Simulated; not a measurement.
Single-point calculation of Mo

System: Mo (Im-3m, 1 atom in the cell).
Method: DFT, PBEsol, PAW with the program's default frozen-core files, scalar-relativistic, no spin polarisation.

Its volume is 0.41 times that of the source entry. It belongs to a series of runs on one base structure; here: volume scaled by 0.414, to set the pressure. Figures and captions count atoms from 1; the log counts them from 0 in places.

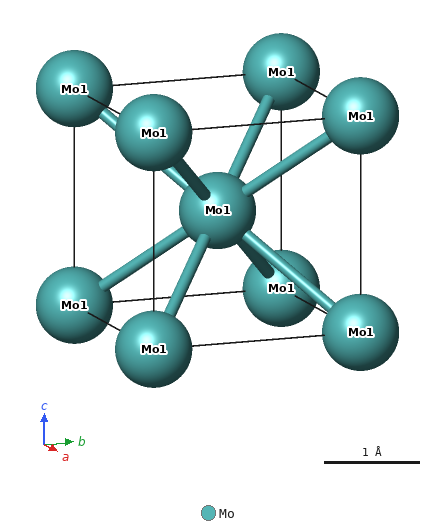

Fig. 1: The structure as given in the input (ball-and-stick view of the cell 2 times as large as that of the calculation, set on its symmetry axes, seen slightly off an axis; atoms are numbered from 1 in the order of the input). An atom can appear more than once, as a periodic image.

### The input
```yaml
crystal:
  lattice:
    - [-1.1663517619, 1.1663517619, 1.1663517619]
    - [1.1663517619, -1.1663517619, 1.1663517619]
    - [1.1663517619, 1.1663517619, -1.1663517619]
  atoms:
    - { symbol: Mo, position: [0.0, 0.0, 0.0] }
kpoints:
  mp_grid: { grid: [23, 23, 23] }
scf:
  occupations: { method: fermi_dirac, width: 0.1 }
hamiltonian:
  xc: pbesol
  pseudopotentials: { kind: paw }
output:
  forces: true
  stress: true
  eigenvalues: true
```

Machine: 1 thread of Intel Xeon (Granite Rapids), 192 GiB of memory available, shared host.

Launch command:
```bash
dft run input.yaml --threads 1 --pin off --max-ram 3584MiB --backend cpu --events-out ev --progress --plain --runs-dir out
```

### Log
```
Engine: dft, x86_64-unknown-linux-gnu
Pseudopotentials: kind: paw
Pseudopotential: Mo, paw, valence charge 14, recommended cutoff 420 eV (normal), Mo.paw
Functional definition: PBEsol
  exchange = pbesol_x
  correlation = pbesol_c
Crystal: 1 atoms, lattice volume = 6.347 Å³
Basis set: ecut = 420 eV, 135 PW (Γ), exchange–correlation on 30×30×30 points (8 copies of the dense FFT grid, shifted against one another)
Bands: 11, of which v1, the nominal top of the filled ones, is band 7 counted from 1 (6 counted from 0)
Symmetry: 48 space group operations
Space group: Im-3m (ITA 229), of the structure as read, at distance tolerance 1.9e-5 Å
k-points: 364 of 12167
Non-local potential: Mo, projectors of the file, l = 0: 3, l = 1: 2, l = 2: 2, l = 3: 1
PAW form: soft (Blöchl's): semilocal exchange-correlation on the pseudo side does not see the compensation charge
PAW frozen core: Mo, regenerated for the run's functional, and the local potential with it (the file was generated under x = pbe(κ = 0.804, μ = 0.2195149727645171), c = pbe(β = 0.06672455060314922))
PAW one-centre angular grid: Mo, 590 points (default); XC on 64 Gauss nodes
Initial density: superposition of atomic densities (neutral atoms: chi_scale 0, normalization atom), corrected by the library's trained network
Initial wavefunctions: pseudopotential atomic-orbital guess
Functional: x = pbesol(κ = 0.804, μ = 0.12345679012345678), c = pbesol(β = 0.046)
SCF iter   1: F=—  HF=-4884.245665 eV  |F-HF|=—  |Δ(HF+E_count)|=         —  Δρ=6.55e-1  dr2=1.22e1  ethr=1.77e-3  ⟨swp⟩=5.4  Hψ=26119  notcnv=0
preconditioner: auto → none  [metal: Δε(μ)=0.015 eV  Ē_g=34.748 eV  σ=0.100 eV  W_gap=0.04  n_scr=0 (ndim 8)  ℏωp=51.1 eV  f_vac=0.000  D(μ)=0.69/eV (n_scr^D=12)]
SCF iter   2: F=—  HF=-4879.598642 eV  |F-HF|=—  |Δ(HF+E_count)|=    4.65e0  Δρ=2.68e-1  dr2=1.51e0  ethr=1.77e-3  ⟨swp⟩=3.0  Hψ=12215  notcnv=0  defer=24
SCF iter   3: F=—  HF=-4879.185366 eV  |F-HF|=—  |Δ(HF+E_count)|=   4.13e-1  Δρ=3.91e-2  dr2=2.33e-2  ethr=1.77e-3  ⟨swp⟩=2.6  Hψ=8013  notcnv=0  defer=24
SCF iter   4: F=—  HF=-4879.184339 eV  |F-HF|=—  |Δ(HF+E_count)|=   1.03e-3  Δρ=2.48e-3  dr2=7.09e-5  ethr=1.66e-4  ⟨swp⟩=1.0  Hψ=4853  notcnv=0  defer=23
SCF iter   5: F=—  HF=-4879.184363 eV  |F-HF|=—  |Δ(HF+E_count)|=   2.42e-5  Δρ=1.69e-4  dr2=4.74e-7  ethr=5.07e-7  ⟨swp⟩=2.3  Hψ=6036  notcnv=0  defer=23
SCF iter   6: F=-4879.184363 eV  HF=-4879.184363 eV  |F-HF|=1.74e-10  |Δ(HF+E_count)|=   1.41e-7  Δρ=1.11e-5  dr2=1.28e-9  ethr=7.14e-10  ⟨swp⟩=6.0  Hψ=20961  notcnv=0
SCF 1 converged in 6 iterations: F = -4879.184363 eV  dr2 = 1.28e-9
  greatest PAW one-centre occupation: 1.032 electrons in one spin orbital (limit 2), on the Mo atom at site 0 (counted from 0), in its partial waves of l = 1
SCF converged after 6 iterations
Free energy (F): -4879.184363 eV
Harris-Foulkes:  -4879.184363 eV  (|F-HF|=1.74e-10)
Internal energy: -4879.164212 eV  (E = F + TS)
E sigma→0 (E₀):  -4879.174287 eV
Entropy (-TS):   -0.020151 eV (-20.151 meV/atom)
Fermi energy:    55.151383 eV
--- Per-component energies (eV) ---
  E_band       = 366.206389
  E_kinetic    = 518.647719
  E_local      = -111.740819  (includes V_loc(G=0)·N_el)
  E_nonlocal   = 171.631305
  E_hartree    = 102.522223
  E_xc         = -200.157477
  E_vxc        = -252.088336  (∫ρ·V_xc dr)
  E_paw        = -3158.728071  (= ΣΔE_a)
  E_vpaw       = -165.288417  (= ΣTr[D̂ρ^β])
  E_aug_tail   = 0.000050  (compensation charges beyond the density's cutoff)
  E_ewald      = -2201.548441
  E_core_change = 0.209299  (= ΣΔE_core)
  E_smearing   = -0.020151  (= −TS)
  E_closure    = -0.000000  (closes the sum)
  Σ components = -4879.184363   (vs F -4879.184363, Δ=0.00e0)
--- Forces (eV/Å), atoms counted from 1 ---
  atom   1  Mo    -0.00000000     0.00000000     0.00000000
  max |Σ_I F_I| component: 1.44e-32 eV/Å
--- Stress (GPa, compression-positive) ---
     1320.072827      -0.000000      -0.000000
        0.000000    1320.072827      -0.000000
        0.000000      -0.000000    1320.072827
  P = ⅓ Tr σ = 1320.0728 GPa (13200.728 kbar)
--- Band table (eV; the first three rows and the last of 364) ---
  k-point 0: bands = ["-13.5955", "22.7742", "22.7742", "22.7742", "48.9466", "48.9466", "48.9466", "50.9912", "56.5623", "56.5623", "67.1576"]
  k-point 1: bands = ["-13.5257", "22.4653", "22.6686", "22.7624", "48.7604", "48.9222", "49.2225", "51.2630", "56.1112", "56.5085", "67.4419"]
  k-point 2: bands = ["-13.3179", "21.5895", "22.3685", "22.7279", "48.2478", "48.6711", "50.0318", "52.1455", "55.2324", "56.3838", "68.2429"]
  k-point 363: bands = ["-4.9249", "13.6978", "13.7589", "13.7589", "36.5120", "36.6490", "65.6258", "65.6258", "65.8215", "74.7227", "75.3540"]
```

### Results in brief

- outcome: converged
- space group (tolerance 0.01 Å): Im-3m (229)
- electrons treated: 14
- free energy: −4879.1844 eV
- Fermi energy: 55.151 eV
- pressure: 1320.07 GPa
- largest force (length of the vector): under 0.001 eV/Å
- wall time: 1.7 s
- peak memory: 0.35 GiB

### Remarks

The cell is under a pressure of 1320 GPa at this level, so it is not at its equilibrium volume.
